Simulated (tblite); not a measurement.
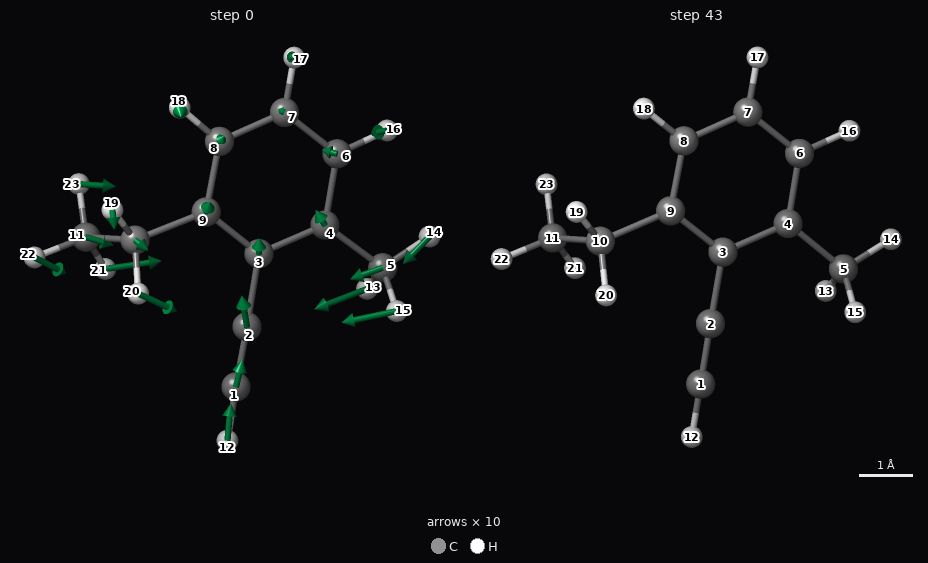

The structure of C11H12 before (left) and after (right) a relaxation, at one scale. The green arrows give the displacements, 10 times their true length.

A ball-and-stick model, seen at a tilt.

Theory: tblite 0.8.0, GFN2-xTB geometry optimisation, gas phase. 

Question: What changed between the two?

Answer: The energy falls by 2.64 kcal/mol in 43 geometry steps. The largest move after the best rigid fit is that of H13, 0.11 Å. Largest moves by element: H 0.11 Å, C 0.07 Å. Among the contacts that change: C2–C3 1.447 → 1.417 Å, C4–C6 1.412 → 1.385 Å, C7–C8 1.400 → 1.383 Å, C3–C4 1.418 → 1.402 Å. Bond angles that change, for instance: H19–C10–H20 104.7° → 108.5°, C3–C4–C5 122.6° → 119.9°, C5–C4–C6 118.7° → 121.3°. The run took 0.61 s on 1 thread of Arm Neoverse N1, with other jobs on the host.
